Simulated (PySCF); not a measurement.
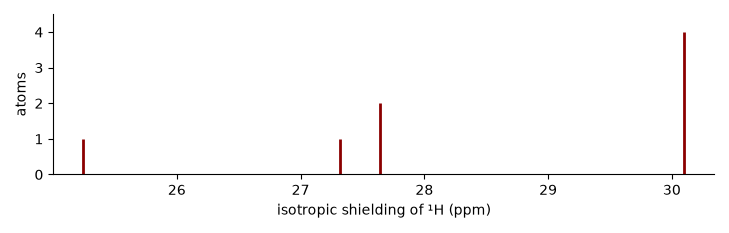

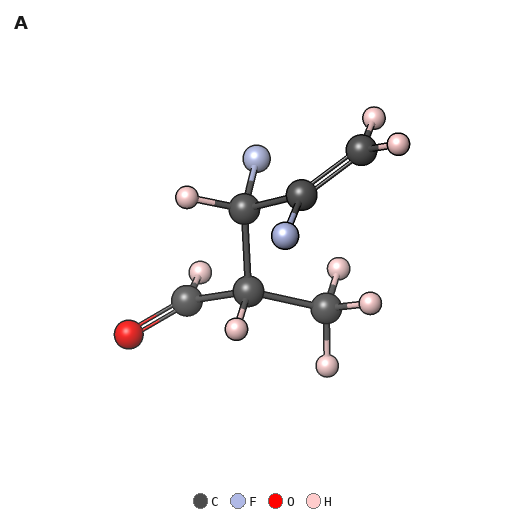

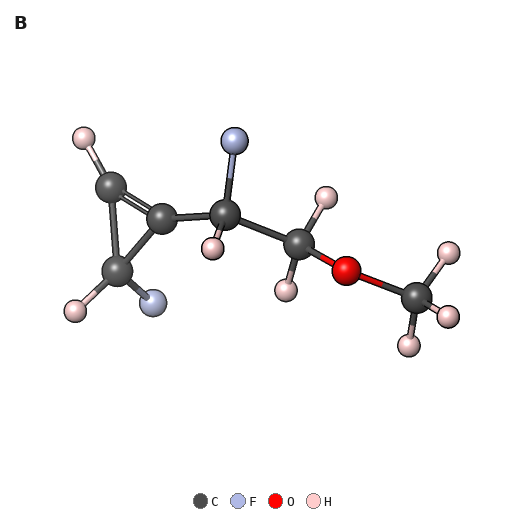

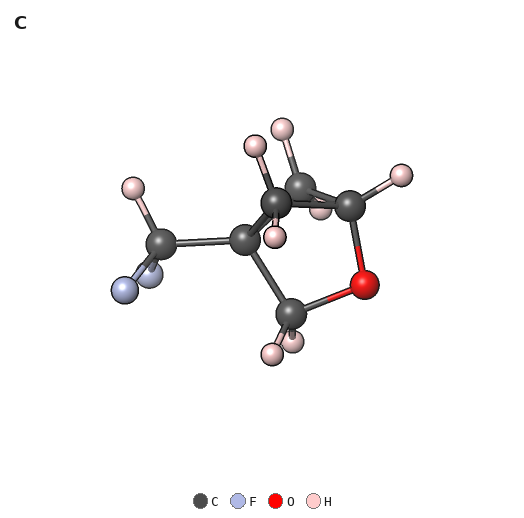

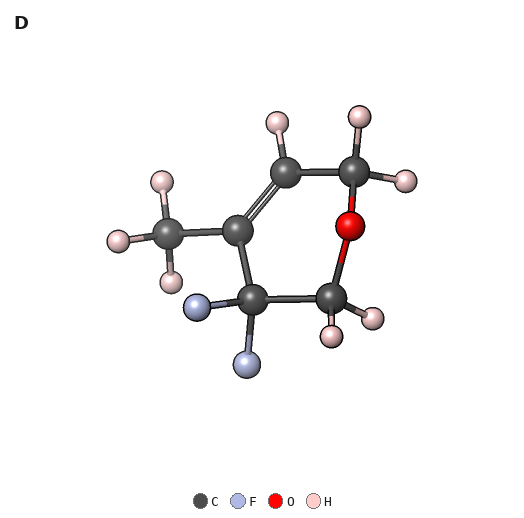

The sticks are computed shieldings of one of the molecules, for one fixed geometry (GFN2-xTB) with near-equal lines merged to their mean. Low shielding means a high chemical shift. Method: GIAO PBE0/pcSseg-1 NMR shielding, non-relativistic, gas phase (PySCF 2.14.0).

**Which molecule gives this pattern?**

C, `FC(F)[C@]12CO[C@H](C1)C2`. Its 8 H atoms give lines at 25.24, 27.32, 27.64 (2 atoms), 30.10 (4 atoms) ppm.

Time and hardware: 4 timed runs behind this (PBE0/pcSseg-1 NMR shielding; inputs of 17 atoms) took 51 to 65 s of wall time each, on one thread of Arm Neoverse N1. The hosts were shared with other jobs, which can slow a run.
